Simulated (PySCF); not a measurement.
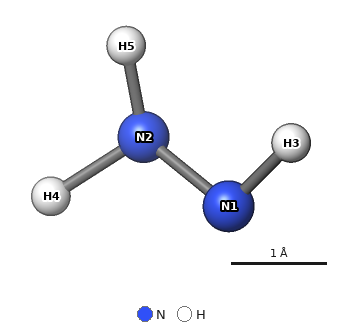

Figure 1. The structure as given in the input (ball-and-stick view, seen at a tilt; atoms are numbered from 1 in the order of the input).

Single-point calculation, with input and output: N₂H₃

- system: N₂H₃ (hydrazinyl radical), multiplicity 2, SMILES [NH]N
- method: MP2/STO-3G, UHF (PySCF 2.14.0)

A bond length was changed on purpose from its optimised value.

### The input (input.py)
```python
from pyscf import gto, mp

mol = gto.M(
    atom='geometry.xyz',
    max_memory=1860,
    verbose=3,
    charge=0,
    basis='sto-3g',
    spin=1,
)

mf = mol.UHF()
mf.conv_tol = 1e-10
mf.kernel()
if not mf.converged:
    mf = mf.newton().run(mf.mo_coeff, mf.mo_occ)

pt = mp.MP2(mf, frozen=2).run()
energy = pt.e_tot
print('E = %.10f Eh' % energy)
```

### File geometry.xyz
```
5

N     -0.007171    -0.889377     0.508347
N      0.051769     0.164283    -0.314143
H      0.940269    -1.022777     0.865577
H     -1.030950     0.592300    -0.640030
H      0.767789     0.870253    -0.202523
```

Machine: 1 thread of Arm Neoverse V1, 24 GiB of memory available, shared host.

Command:
```bash
OMP_NUM_THREADS=1 python input.py
```

### Log
```
WARN: HOMO -0.00648245102595546 >= LUMO -0.00648245102595546

converged SCF energy = -109.117291088733  <S^2> = 0.7556073  2S+1 = 2.0055995
E(UMP2) = -109.20153593876  E_corr = -0.0842448500264799
E(SCS-UMP2) = -109.20880651947  E_corr = -0.0915154307365968
E = -109.2015359388 Eh
```

### Results in brief

- outcome: converged
- total energy: −109.201536 hartree
- SCF energy: −109.117291 hartree
- correlation energy: −0.084245 hartree
- basis functions: 13
- ⟨S²⟩: 0.756
- wall time: 0.8 s
- peak memory: 0.12 GiB
